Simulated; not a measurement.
CH4SSi···CH4

The calculation's input:

```
crystal:
  periodic: [false, false, false]
  atoms:
    - {symbol: Si, position_ang: [-1.559123, 0.412691, -0.061632]}
    - {symbol: C, position_ang: [1.906338, 0.636251, -0.488537]}
    - {symbol: S, position_ang: [-2.246364, 0.709693, -1.854038]}
    - {symbol: H, position_ang: [1.177359, 0.738097, -1.293809]}
    - {symbol: H, position_ang: [-1.308807, 1.515516, 0.905507]}
    - {symbol: C, position_ang: [-1.167779, -1.214989, 0.731468]}
    - {symbol: H, position_ang: [2.829332, 1.135535, -0.781955]}
    - {symbol: H, position_ang: [1.528419, 1.103343, 0.422281]}
    - {symbol: H, position_ang: [2.108156, -0.419223, -0.306658]}
    - {symbol: H, position_ang: [-0.147216, -1.203824, 1.124524]}
    - {symbol: H, position_ang: [-1.279692, -2.035378, 0.022961]}
    - {symbol: H, position_ang: [-1.840522, -1.377713, 1.579787]}
basis:
  gaussian: {orbitals: def2-TZVPP}
hamiltonian: {xc: pbe0, dispersion: d4}
output: {orbitals: {seedname: orbitals}}
```

Run with:

```sh
dft run in.yaml --threads 4 --pin off --events-out ev --progress --plain --max-ram 9574MiB
```

The product side of a reaction path; geometry: PBE0-D4/def2-TZVP.

Theory: RKS PBE0-D4/def2-TZVPP.

Question: Predict the electron density and electron localisation function between the atoms.

Answer: C–Si (1.85 Å): ρ is about 1 e/Å³ halfway; the ELF peaks at about 0.95 between the atoms, as expected for a covalent bond.
Si–S (1.94 Å): the density is about 1.1 e/Å³ at the midpoint; the ELF peaks at about 0.85 between the atoms: localised, covalent bonding.
C–H (1.09 Å): the density is about 2 e/Å³ at the midpoint; the ELF climbs to about 1 towards the hydrogen, as it does in any bond to H (a covalent bond by its length).
Si–H (1.49 Å): the density is about 0.82 e/Å³ at the midpoint; the ELF climbs to about 1 towards the hydrogen.

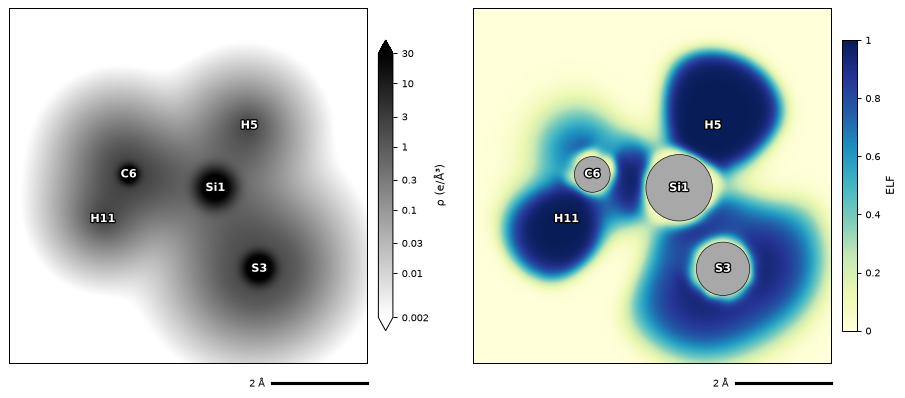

Computed electron density and electron localisation function on the plane of atoms H5, Si1 and C6, in this order. Grey discs cover the atomic cores in the ELF map. 

Cost: a run of the PBE0-D4/def2-TZVPP calculation behind this (12 atoms in its input) took 2 s (wall time) on 4 threads of Intel Xeon Platinum 8488C. The host was shared, so the time is rough. The program was a development build.
